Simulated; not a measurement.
Band-structure calculation of PtS

PtS (P6/mmm, 2 atoms in the cell), computed with DFT PBE, scalar-relativistic, plane waves, PAW, no spin polarisation.

The structure was made by a generator, so it may or may not be a known phase.

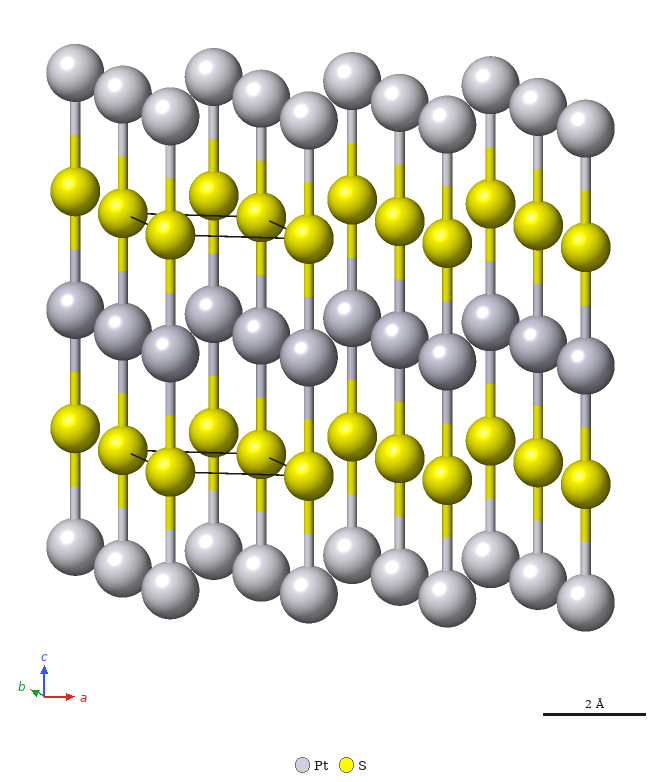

The input geometry (ball-and-stick view of the cell of the calculation, repeated 3 × 2 × 1, seen slightly off an axis; neighbours outside the cell are drawn fainter). An atom can appear more than once, as a periodic image.

## Input
```yaml
crystal:
  lattice:
    - [2.7828739103, 0.0, 0.0]
    - [-1.3914369551, 2.4100395018, 0.0]
    - [0.0, 0.0, 4.7516165303]
  atoms:
    - { symbol: Pt, position: [0.0, 0.0, 0.5] }
    - { symbol: S, position: [0.0, 0.0, 0.0] }
basis:
  ecutwfc: 420
kpoints:
  mp_grid: { grid: [24, 24, 12] }
  band_path:
    path:
      - [[0.0, 0.0, 0.0], [0.5, 0.0, 0.0], [0.33333333, 0.33333333, 0.0], [0.0, 0.0, 0.0], [0.0, 0.0, 0.5], [0.5, 0.0, 0.5], [0.33333333, 0.33333333, 0.5], [0.0, 0.0, 0.5]]
      - [[0.5, 0.0, 0.5], [0.5, 0.0, 0.0]]
      - [[0.33333333, 0.33333333, 0.5], [0.33333333, 0.33333333, 0.0]]
    npoints: 14
hamiltonian:
  xc: pbe
scf:
  occupations: { method: gaussian, width: 0.1 }
  n_extra_bands: 6
output:
  forces: true
  stress: true
  eigenvalues: true
  populations: true
  dos: { projected: true, de: 0.02, nscf_kmesh: { grid: [29, 29, 15] } }
  bader: true
  write_density: true
  write_potential: true
  elf: true
  volumetric_format: npy
```

Hardware: 1 thread of Intel Xeon (Sapphire Rapids), 128 GiB of memory available, shared host.

Launched with:
```bash
dft run input.yaml --threads 1 --pin off --max-ram 2560MiB --backend cpu --events-out ev --progress --plain --runs-dir out
```

## Output
```
scf.n_extra_bands = 6 over 12 filled bands (N_el = 24.0): the run solves 18 bands
Engine: dft, x86_64-unknown-linux-gnu
Pseudopotentials: kind: paw
Pseudopotential: Pt, paw, valence charge 18, recommended cutoff 420 eV (normal), Pt.paw
Pseudopotential: S, paw, valence charge 6, recommended cutoff 420 eV (normal), S.paw
Functional definition: PBE
  parameter kappa = 0.804
  parameter beta = 0.06672455060314922
  exchange = pbe_x(kappa = kappa, mu = beta*pi^2/3)
  correlation = pbe_c(beta = beta)
Crystal: 2 atoms, lattice volume = 31.868 Å³
Basis set: ecut = 420 eV, 615 PW (Γ), exchange–correlation on 40×40×64 points (8 copies of the dense FFT grid, shifted against one another)
Bands: 18, of which v1, the nominal top of the filled ones, is band 12 counted from 1 (11 counted from 0)
Symmetry: 24 space group operations
Space group: P6/mmm (ITA 191), of the structure as read, at distance tolerance 3.2e-5 Å
k-points: 427 of 6912
Non-local potential: Pt, projectors of the file, l = 0: 3, l = 1: 2, l = 2: 2, l = 3: 1
Non-local potential: S, projectors of the file, l = 0: 2, l = 1: 2, l = 2: 2
PAW form: soft (Blöchl's): semilocal exchange-correlation on the pseudo side does not see the compensation charge
PAW one-centre angular grid: Pt, 590 points (default); XC on 64 Gauss nodes
PAW one-centre angular grid: S, 110 points (default); XC on 64 Gauss nodes
Initial density: superposition of atomic densities (neutral atoms: chi_scale 0, normalization atom), corrected by the library's trained network
Initial wavefunctions: pseudopotential atomic-orbital guess
Functional: x = pbe(κ = 0.804, μ = 0.2195149727645171), c = pbe(β = 0.06672455060314922)
SCF iter   1: F=—  HF=-13424.652376 eV  |F-HF|=—  |Δ(HF+E_count)|=         —  Δρ=7.64e-3  dr2=1.60e-2  ethr=1.77e-3  ⟨swp⟩=5.0  Hψ=38804  notcnv=0  defer=5
preconditioner: auto → none  [metal: Δε(μ)=0.006 eV  Ē_g=12.322 eV  σ=0.100 eV  W_gap=0.03  n_scr=2 (ndim 8)  ℏωp=26.3 eV  f_vac=0.000  D(μ)=1.08/eV (n_scr^D=2)  sad-step TF]
SCF iter   2: F=—  HF=-13424.650556 eV  |F-HF|=—  |Δ(HF+E_count)|=   1.82e-3  Δρ=4.36e-3  dr2=9.97e-3  ethr=6.65e-5  ⟨swp⟩=1.0  Hψ=11148  notcnv=0  defer=42
SCF iter   3: F=—  HF=-13424.648882 eV  |F-HF|=—  |Δ(HF+E_count)|=   1.67e-3  Δρ=9.79e-4  dr2=4.02e-4  ethr=4.16e-5  ⟨swp⟩=2.0  Hψ=10111  notcnv=0  defer=44
SCF iter   4: F=—  HF=-13424.648838 eV  |F-HF|=—  |Δ(HF+E_count)|=   4.32e-5  Δρ=1.93e-4  dr2=1.34e-5  ethr=1.68e-6  ⟨swp⟩=2.2  Hψ=11360  notcnv=0  defer=42
SCF iter   5: F=—  HF=-13424.648813 eV  |F-HF|=—  |Δ(HF+E_count)|=   2.50e-5  Δρ=5.22e-5  dr2=6.92e-7  ethr=5.58e-8  ⟨swp⟩=2.4  Hψ=11380  notcnv=0  defer=43
SCF iter   6: F=-13424.648813 eV  HF=-13424.648813 eV  |F-HF|=8.63e-9  |Δ(HF+E_count)|=   2.17e-8  Δρ=1.06e-5  dr2=1.37e-8  ethr=4.17e-10  ⟨swp⟩=10.4  Hψ=48756  notcnv=0
SCF 1 converged in 6 iterations: F = -13424.648813 eV  dr2 = 1.37e-8
  greatest PAW one-centre occupation: 1.000 electrons in one spin orbital (limit 2), on the Pt atom at site 0 (counted from 0), in its partial waves of l = 0
```

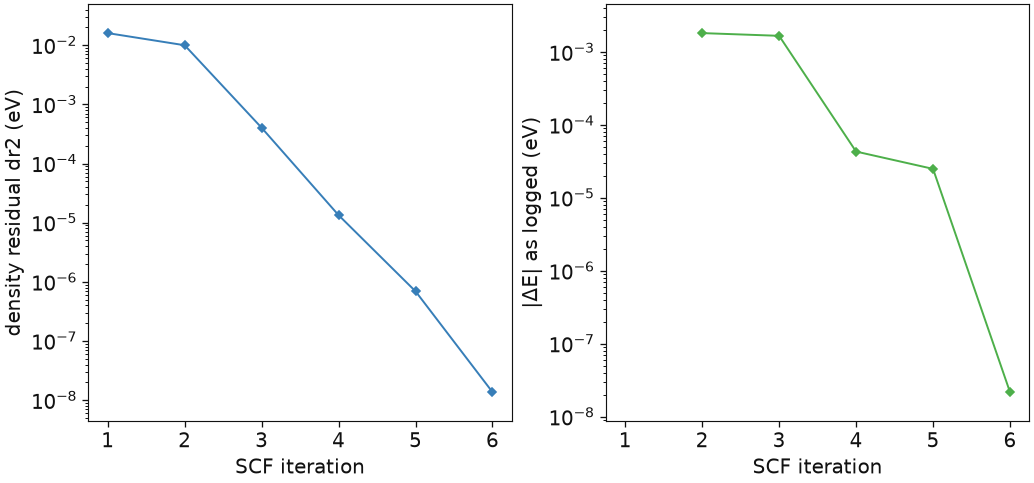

Convergence of the self-consistent field: density residual dr2 and size of the energy change against the SCF iteration. The residual falls at every step.

```
NSCF: frozen V_eff on 129 k-points
NSCF: frozen V_eff on 680 k-points
SCF converged after 6 iterations
Free energy (F): -13424.648813 eV
Harris-Foulkes:  -13424.648813 eV  (|F-HF|=8.63e-9)
Internal energy: -13424.643248 eV  (E = F + TS)
E sigma→0 (E₀):  -13424.646031 eV
Entropy (-TS):   -0.005566 eV (-2.783 meV/atom)
Fermi energy:    15.557200 eV
--- Per-component energies (eV) ---
  E_band       = -219.018442
  E_kinetic    = 743.296265
  E_local      = -2331.594812  (includes V_loc(G=0)·N_el)
  E_nonlocal   = 228.596288
  E_hartree    = 912.055522
  E_xc         = -358.378843
  E_vxc        = -389.716900  (∫ρ·V_xc dr)
  E_paw        = -10054.215032  (= ΣΔE_a)
  E_vpaw       = -293.713984  (= ΣTr[D̂ρ^β])
  E_aug_tail   = 0.000200  (compensation charges beyond the density's cutoff)
  E_ewald      = -2564.402837
  E_smearing   = -0.005566  (= −TS)
  E_closure    = 0.000000  (closes the sum)
  Σ components = -13424.648813   (vs F -13424.648813, Δ=0.00e0)
--- Forces (eV/Å), atoms counted from 1 ---
  atom   1  Pt     0.00000000     0.00000000     0.00000000
  atom   2  S     -0.00000000     0.00000000     0.00000000
  max |Σ_I F_I| component: 5.14e-34 eV/Å
--- Stress (GPa, compression-positive) ---
       -0.013366       0.000000       0.000000
        0.000000      -0.013366       0.000000
        0.000000       0.000000       0.039703
  P = ⅓ Tr σ = 0.0043 GPa (0.043 kbar)
--- Band table (eV; the first three rows and the last of 427) ---
  k-point 0: bands = ["-82.9994", "-37.3987", "-36.9691", "-36.9691", "-0.5848", "8.4281", "9.6007", "12.3187", "12.3187", "13.4883", "14.0285", "14.0285", "17.8624", "17.8624", "25.0612", "27.3170", "27.6614", "27.6614"]
  k-point 1: bands = ["-82.9995", "-37.3988", "-36.9691", "-36.9691", "-0.5567", "8.3214", "9.4196", "12.3191", "12.3191", "13.8959", "14.0085", "14.0085", "17.9088", "17.9088", "24.9255", "27.3094", "27.6428", "27.6428"]
  k-point 2: bands = ["-82.9995", "-37.3989", "-36.9691", "-36.9691", "-0.4774", "7.9494", "9.1597", "12.3204", "12.3204", "13.9558", "13.9558", "14.8885", "18.0350", "18.0350", "24.5627", "27.1756", "27.5932", "27.5932"]
  k-point 426: bands = ["-82.9761", "-37.3515", "-37.2095", "-37.2095", "3.7931", "9.1817", "9.5268", "9.5268", "12.0509", "12.0509", "13.7485", "13.7485", "17.4634", "20.8986", "20.8986", "25.4877", "26.9918", "28.8897"]
--- Löwdin populations: 2 sites ---
  site symbol       q [e]
     0     Pt     17.7902
     1      S      5.9964
  spilling = 0.008893 (of n_electrons = 24.000000)
--- Bader charges: 2 sites ---
  site symbol  charge [e]  shift [e]
     0     Pt      0.0804     0.0039
     1      S     -0.0804     0.0039
  estimated error of the sums over rays = 4.8e-4 e
```

## File bader_charges.tsv
```
# site	symbol	x_ang	y_ang	z_ang	partial_charge_e	electrons	volume_ang3	relative_density_drop	shared_charge_e	partial_wave_shift_e
# quadrature_error_electrons = 4.8e-4
0	Pt	0.0000	0.0000	2.3758	0.08036	77.91964	16.78	-	0.08036	0.00393
1	S	0.0000	0.0000	0.0000	-0.08036	16.08036	15.09	-	-0.08036	0.00393
```

## File populations.tsv
```
# site	symbol	l	j	q
# orbitals = lowdin
# n_electrons = 24.000000
# spilling = 0.008893
0	Pt	0_5S	-	1.985238
0	Pt	0_6S	-	0.937674
0	Pt	1_5P	-	5.995668
0	Pt	2_5D	-	8.871607
1	S	0_3S	-	1.891515
1	S	1_3P	-	4.104873
```

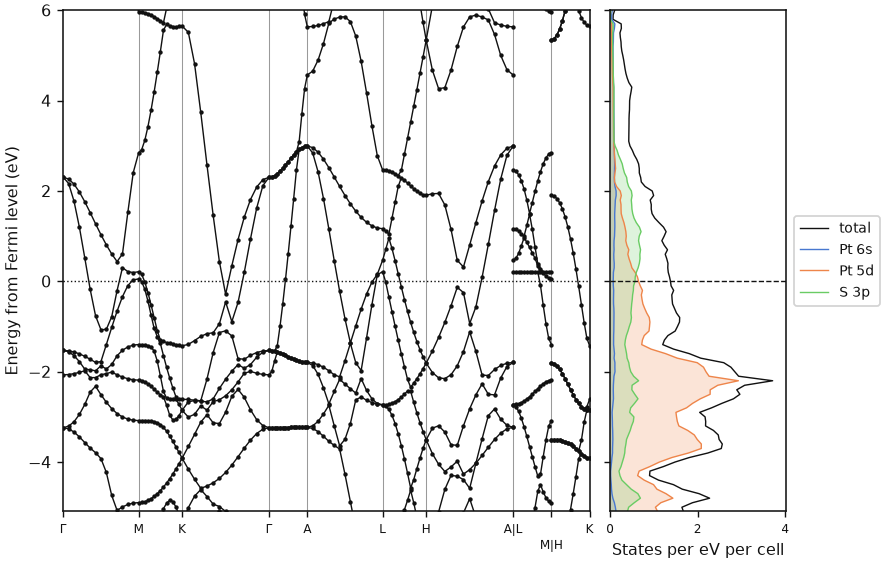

Band structure along Γ–M–K–Γ–A–L–H–A|L–M|H–K and density of states (projected on Löwdin-orthogonalised atomic shells), with energies from the Fermi level. Bands cross the Fermi level: a metal at this level of theory.

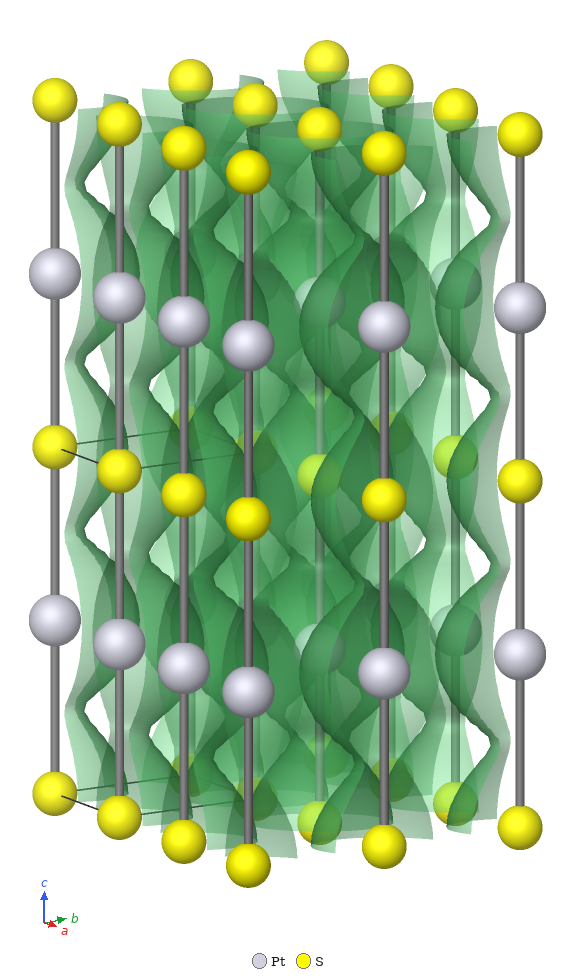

Isosurface of the valence pseudo-density at 0.5 e/Å³ (green), seen slightly off an axis. Sticks mark near contacts. The outline is the cell set on symmetry axes. At this value the density is joined into chains; it holds about 80 % of the electrons treated as valence (semicore included). On the grid the lowest density along these lines, outside the cores, is 0.65 e/Å³ (Pt–S, 2.38 Å). The fields are those of the smooth PAW valence density.

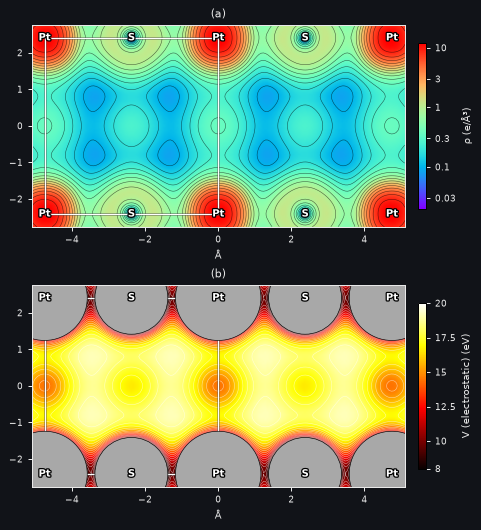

(a) valence pseudo-density; (b) electrostatic potential energy of an electron on the (110) plane of the conventional cell. Grey discs, where drawn, cover atomic cores. Pt–S (2.38 Å): ρ at the midpoint is about 0.65 e/Å³. Away from the nuclei the density in this plane falls to 0.08 e/Å³ at its lowest. Outside the cores the potential energy rises away from the atoms and is highest about 1.9 Å from the nearest atoms; outside the discs it spans about 11 eV, and its zero is arbitrary.

## Key numbers

```json
{"quantity": "outcome", "value": "converged"}
{"quantity": "space group (tolerance 0.01 Å)", "value": "P6/mmm (191)"}
{"quantity": "electrons treated", "value": "24"}
{"quantity": "free energy", "value": "−13424.6488 eV"}
{"quantity": "Fermi energy", "value": "15.557 eV"}
{"quantity": "gap on the k-point mesh", "value": "none (metallic)"}
{"quantity": "pressure", "value": "0.00 GPa"}
{"quantity": "largest force (length of the vector)", "value": "under 0.001 eV/Å"}
{"quantity": "wall time", "value": "35 s"}
{"quantity": "peak memory", "value": "0.58 GiB"}
```

## Notes

Spin–orbit coupling is left out, which matters for Pt.
